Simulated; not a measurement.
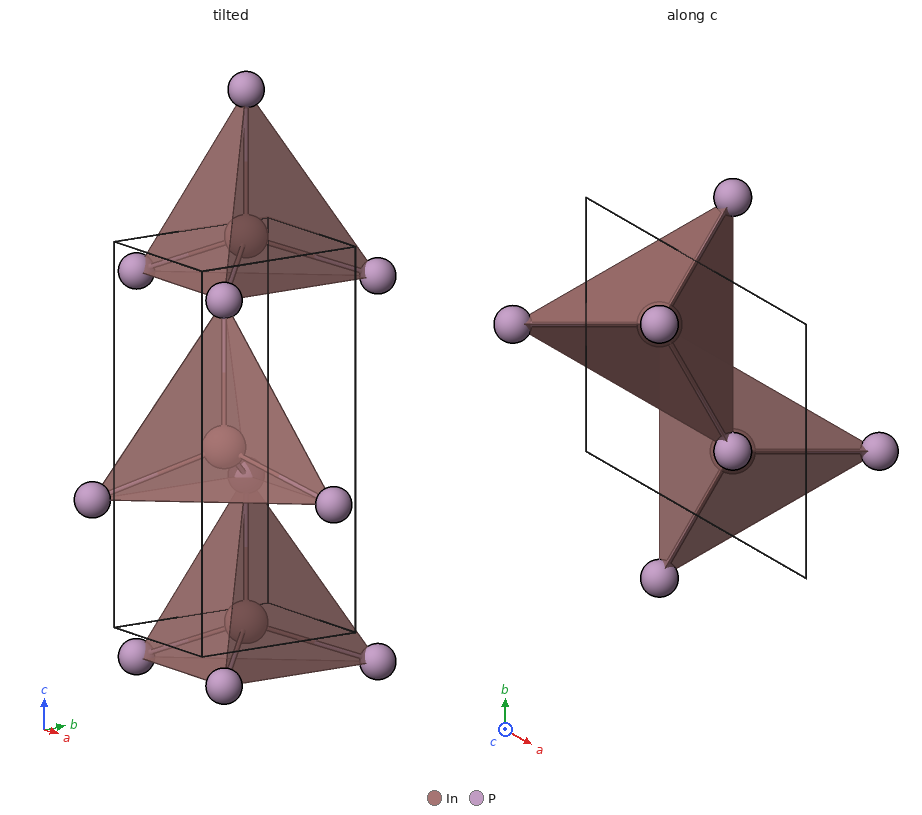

Polyhedral drawing of the structure, looking slightly off an axis and along the c axis. Thin lines show the conventional unit cell, with boundary atoms drawn in all their periodic places. Some neighbours outside the box are added.

InP, space group P6_3mc (No. 186), a = 4.17 Å, b = 4.17 Å, c = 6.64 Å, α = 90.00°, β = 90.00°, γ = 120.00°.

The calculation used an electronic-structure code, DFT, r2SCAN, plane waves, PAW, with 500 eV cutoff, the zone sampled with 6×6×4 points, no spin polarisation.

Does the calculation give a band gap?

Answer. A semiconductor at this level, with a gap of 1.28 eV, direct.

Estimate ε∞.

Answer. ε∞ averages 9.1.

The structure comes from a structure type filled with these elements by a generator (whether the compound takes this form wasn't checked). The cell was then strained or its atoms displaced on purpose. A calculation with the program used it as input.

The run behind this (4 atoms in its input) took 3.5 min on 2 threads of AMD EPYC 7R13 (Zen 3), with a peak memory of 2 GiB. The host was shared with other jobs. The program was a development build.
